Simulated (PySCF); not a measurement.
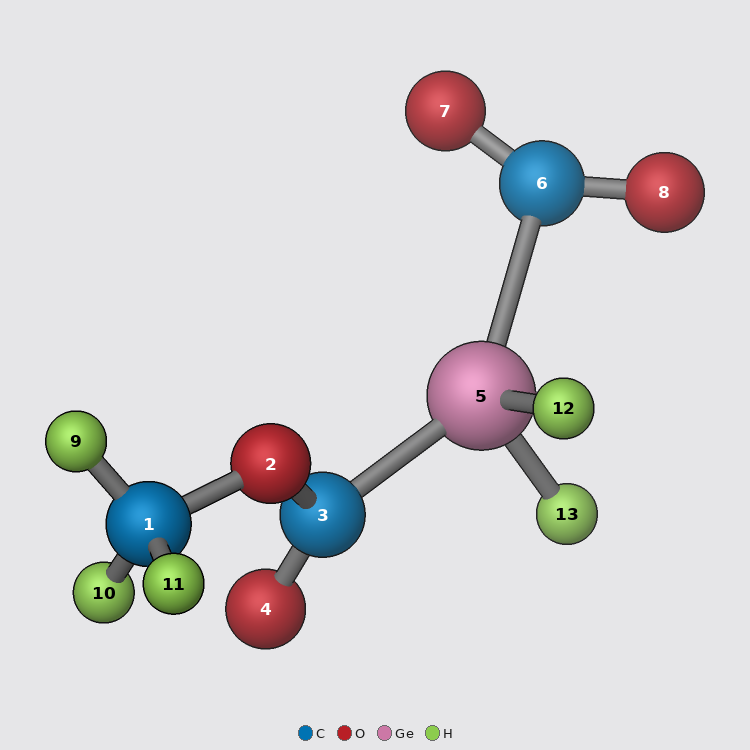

Atoms carry their numbers in the input. State: charge −1, singlet. The geometry was computed by an optimisation with GFN2-xTB. No frequency run is at hand to confirm it as a minimum.

Give these bond angles: C1–O2–C3, O2–C1–H9, O2–C1–H10, O2–C1–H11, O2–C3–Ge5, C3–Ge5–H12, C3–Ge5–H13, O4–C3–Ge5, Ge5–C6–O8, C6–Ge5–H12, C6–Ge5–H13, O7–C6–O8.

```tsv
angle	degrees
C1–O2–C3	118.2
O2–C1–H9	108.5
O2–C1–H10	109.0
O2–C1–H11	109.6
O2–C3–Ge5	109.0
C3–Ge5–H12	95.1
C3–Ge5–H13	96.4
O4–C3–Ge5	129.4
Ge5–C6–O8	101.9
C6–Ge5–H12	106.9
C6–Ge5–H13	109.6
O7–C6–O8	144.8
```

Time and hardware: the calculation behind this (13 atoms in its input) took 59 s of wall time on one thread (processor not recorded).
